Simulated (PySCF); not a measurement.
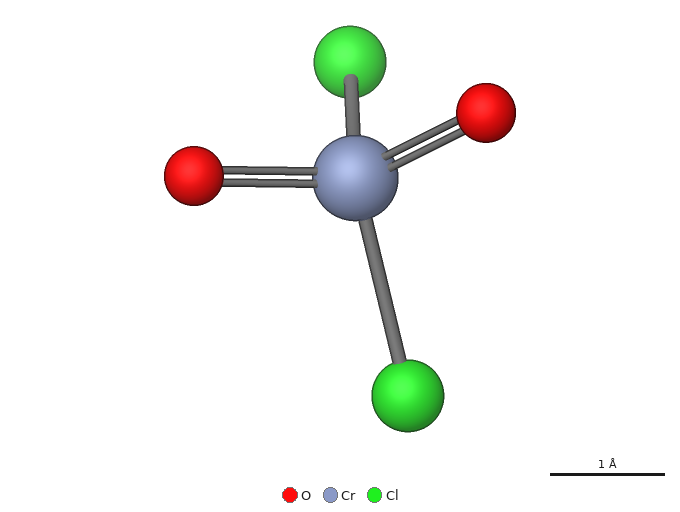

The species is neutral and a spin singlet. The computed structure is the end point of a GFN2-xTB optimisation. No frequency run is at hand to confirm it as a minimum.

Give the formula.

Answer. CrCl2O2, 5 atoms: 1 chromium, 2 chlorine and 2 oxygen.

Give the symmetry (Schoenflies symbol).

Answer. C2v.

The parts below concern this one geometry. Atoms keep their numbers from picture to picture.

### Quadrupole coupling

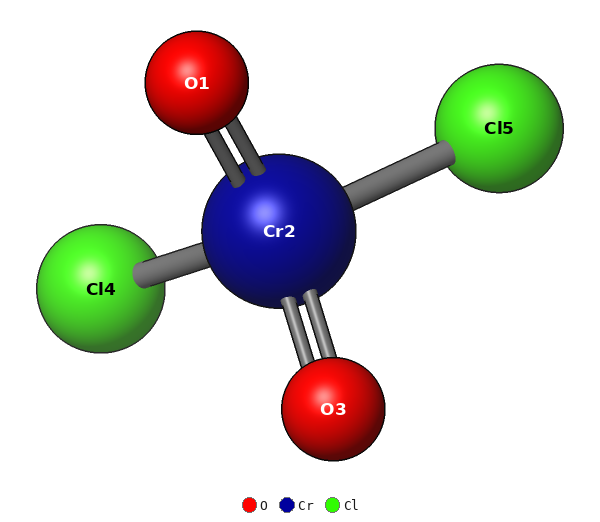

No frequency run is at hand to confirm it as a minimum. Electric field gradients from the ground-state density, PBE0/pcSseg-1 (PySCF 2.14.0), non-relativistic apart from any core potentials.

Give the largest field-gradient component, the quadrupole coupling constant and the asymmetry for 17O at O1 (Q = −25.6 mb), 53Cr at Cr2 (Q = −150 mb), 35Cl at Cl4 (Q = −81.7 mb).

```csv
atom,V_zz (a.u.),e²qQ/h (MHz),η
O1,−0.767,4.61,0.52
Cr2,−0.983,34.6,0.04
Cl4,1.551,−29.8,0.77
```

### NMR shielding

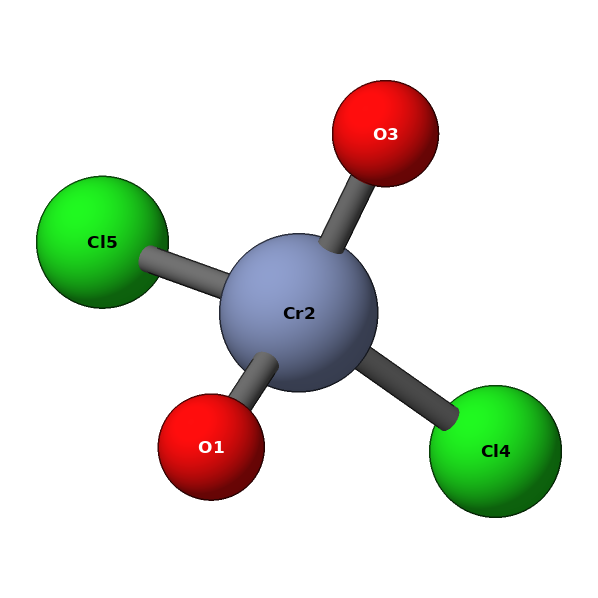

No frequency run is at hand to confirm it as a minimum. Method: GIAO PBE0/pcSseg-1 NMR shielding, non-relativistic, gas phase (PySCF 2.14.0). Principal shieldings σ11 ≤ σ22 ≤ σ33, span Ω = σ33 − σ11, skew κ = 3(σiso − σ22)/Ω.

Give the shielding tensors of the O atoms.

```csv
atom,σ11,σ22,σ33,σiso,Ω,κ
"O1, O3",−2274.4,−1110.5,−515.3,−1300.0,1759.1,−0.32
```

Shieldings and span in ppm.

### Electronic properties

No frequency run is at hand to confirm it as a minimum. Properties computed with PBE0/pcSseg-1, gas phase (PySCF 2.14.0).

What is the dipole moment?

Answer. 0.96 D.

Estimate the LUMO energy (Kohn–Sham orbital).

Answer. −5.26 eV.

Give the HOMO energy (Kohn–Sham orbital) at this level.

Answer. −9.89 eV.

The geometry is semi-empirical. Around Cr such bond lengths and angles can be off by a tenth of an ångström or more and by several degrees, and values that hang on the shape move with them.

The PBE0/pcSseg-1 NMR shielding run behind this (5 atoms in its input) took 18 s of wall time on one thread (processor not recorded).
